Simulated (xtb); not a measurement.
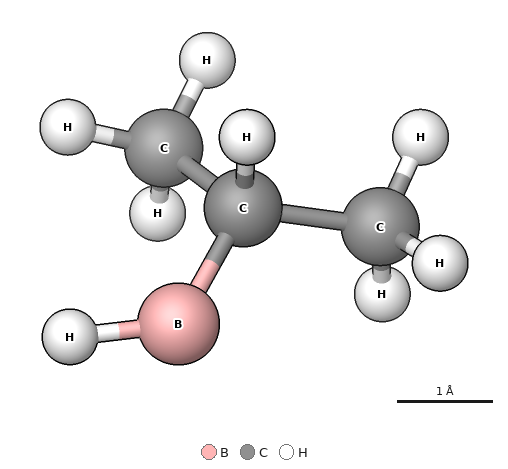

Figure 1. The structure as given in the input (ball-and-stick view, seen at a tilt). Bond lengths as drawn: B–C 1.56 Å, B–H 1.16 Å, C–C 1.54 Å and C–H 1.09 to 1.10 Å.

## C3H8B: energy and gradient calculation

- system: C3H8B, multiplicity 2
- method: GFN-FF (xtb 6.7.1)

The geometry was optimised with GFN2-xTB.

Input file (struc.xyz)
```
12
start
B     -1.40600100     1.13198500    -0.18709600
C     -0.06691600     0.41148000     0.14961700
C     -0.10717300    -0.63352500     1.27546000
C      0.64003100    -0.19683800    -1.07777300
H     -1.63854200     1.73934300    -1.15364700
H      0.57129100     1.23843100     0.50728500
H     -0.70539900    -1.49019800     0.97161100
H      0.89501500    -0.98806200     1.51397700
H     -0.54623300    -0.21346600     2.17728700
H      0.75085800     0.54214600    -1.86797300
H      0.06110900    -1.03154400    -1.46788000
H      1.62886100    -0.56495200    -0.80696800
```

Command:
```bash
xtb struc.xyz --chrg 0 --uhf 1 --grad --gff -P 1 | tee out.txt
```

What the program printed
```
* xtb version 6.7.1
   ID    Z sym.   atoms
    1    5 B      1
    2    6 C      2-4
    3    1 H      5-12

           -------------------------------------------------
          |                Calculation Setup                |
           -------------------------------------------------

          program call               : xtb struc.xyz --chrg 0 --uhf 1 --grad --gff -P 1
          coordinate file            : struc.xyz
          omp threads                :                     1

          ==================== Thresholds ====================
          CN  :   150.00000
          rep :   500.00000
          disp:  2500.00000
          HB1 :   250.00000
          HB2 :   450.00000

          Pauling EN used:
          Z : 1  EN :  2.20
          Z : 5  EN :  2.04
          Z : 6  EN :  2.55
          electric field strengths (au): 0.000

           -------------------------------------------------
          |           Force Field Initialization            |
           -------------------------------------------------

          distances ...
          ----------------------------------------
          generating topology and atomic info file ...
          pair mat ...
          computing topology distances matrix with Floyd-Warshall algo ...
          making topology EEQ charges ...
          #fragments for EEQ constrain: 1
          ----------------------------------------
          generating topology and atomic info file ...
          pair mat ...
          computing topology distances matrix with Floyd-Warshall algo ...
          making topology EEQ charges ...
          #fragments for EEQ constrain: 1
          rings ...
          # BATM   72
          # H in HB   1

  atom   neighbors  erfCN metchar sp-hybrid imet pi  qest     coordinates
    1  B       2    1.90   0.03         1    0    0  -0.052   -2.656957    2.139142   -0.353560
    2  C       4    3.48   0.00         3    0    0  -0.018   -0.126453    0.777585    0.282735
    3  C       4    3.49   0.00         3    0    0  -0.057   -0.202528   -1.197189    2.410270
    4  C       4    3.49   0.00         3    0    0  -0.057    1.209483   -0.371970   -2.036696
    5  H       1    0.96   0.01         0    0    0   0.026   -3.096396    3.286882   -2.180077
    6  H       1    0.97   0.01         0    0    0   0.020    1.079584    2.340295    0.958630
    7  H       1    0.97   0.00         0    0    0   0.023   -1.333011   -2.816066    1.836079
    8  H       1    0.97   0.00         0    0    0   0.023    1.691333   -1.867167    2.861002
    9  H       1    0.97   0.00         0    0    0   0.023   -1.032231   -0.403392    4.114476
   10  H       1    0.97   0.00         0    0    0   0.023    1.418916    1.024507   -3.529957
   11  H       1    0.97   0.00         0    0    0   0.023    0.115479   -1.949336   -2.773891
   12  H       1    0.97   0.00         0    0    0   0.023    3.078101   -1.067605   -1.524949

          #atoms :   12
          #bonds :   11
          #angl  :   19
          #tors  :   18
          #nmol  :   1
          #optfrag :   1
           -------------------------------------------------
          |                   G F N - F F                   |
          |          A general generic force-field          |
          |                  Version 1.0.3                  |
           -------------------------------------------------
          Number of HB bonds (bound hydrogen)     0
          Number of HB bonds (unbound hydrogen)   0
          Number of XB bonds                      0

 E+G (total)                   0 d,  0 h,  0 min,  0.000 sec
 distance/D3 list               ...        0 min,  0.000 sec (  1.307%)
 non bonded repulsion           ...        0 min,  0.000 sec (  7.439%)
 dCN                            ...        0 min,  0.000 sec (  4.611%)
 EEQ energy and q               ...        0 min,  0.000 sec ( 18.173%)
 D3                             ...        0 min,  0.000 sec ( 10.899%)
 EEQ gradient                   ...        0 min,  0.000 sec (  3.031%)
 bonds                          ...        0 min,  0.000 sec (  9.473%)
 bend and torsion               ...        0 min,  0.000 sec ( 15.482%)
 bonded ATM                     ...        0 min,  0.000 sec (  5.808%)
 HB/XB (incl list setup)        ...        0 min,  0.000 sec ( 14.803%)

         :::::::::::::::::::::::::::::::::::::::::::::::::::::
         ::                     SUMMARY                     ::
         :::::::::::::::::::::::::::::::::::::::::::::::::::::
         :: total energy              -1.614461577832 Eh    ::
         :: gradient norm              0.039232734241 Eh/a0 ::
         ::.................................................::
         :: bond energy               -1.691288690175 Eh    ::
         :: angle energy               0.007522126768 Eh    ::
         :: torsion energy             0.000119903737 Eh    ::
         :: repulsion energy           0.078156196565 Eh    ::
         :: electrostat energy        -0.003649797925 Eh    ::
         :: dispersion energy         -0.005137270590 Eh    ::
         :: HB energy                  0.000000000000 Eh    ::
         :: XB energy                  0.000000000000 Eh    ::
         :: bonded atm energy         -0.000184046211 Eh    ::
         :: external energy            0.000000000000 Eh    ::
         :: add. restraining           0.000000000000 Eh    ::
         :: total charge               0.000000000000 e     ::
         :::::::::::::::::::::::::::::::::::::::::::::::::::::

           -------------------------------------------------
          |                Property Printout                |
           -------------------------------------------------

molecular dipole:
                 x           y           z       tot (Debye)
 q only:        0.120      -0.071      -0.019       0.357

           -------------------------------------------------
          | TOTAL ENERGY               -1.614461577832 Eh   |
          | GRADIENT NORM               0.039232734241 Eh/α |
           -------------------------------------------------
########################################################################
[WARNING] Runtime exception occurred
-1- gfnff_setup: Could not read topology file.
########################################################################

------------------------------------------------------------------------
------------------------------------------------------------------------
 total:
 *  cpu-time:     0 d,  0 h,  0 min,  0.002 sec
 * ratio c/w:     0.997 speedup
 SCF:
 *  cpu-time:     0 d,  0 h,  0 min,  0.000 sec
 * ratio c/w:     0.995 speedup
```

Key numbers

| quantity | value |
| --- | --- |
| outcome | converged |
| total energy | −1.614462 hartree |
| dispersion energy | −0.005137 hartree |
| largest force | 1.187 eV/Å |
| dipole moment | 0.36 D |
| hardware | 1 thread of Arm Neoverse V2, 24 GiB of memory available, shared host |
| peak memory | 0.076 GiB |
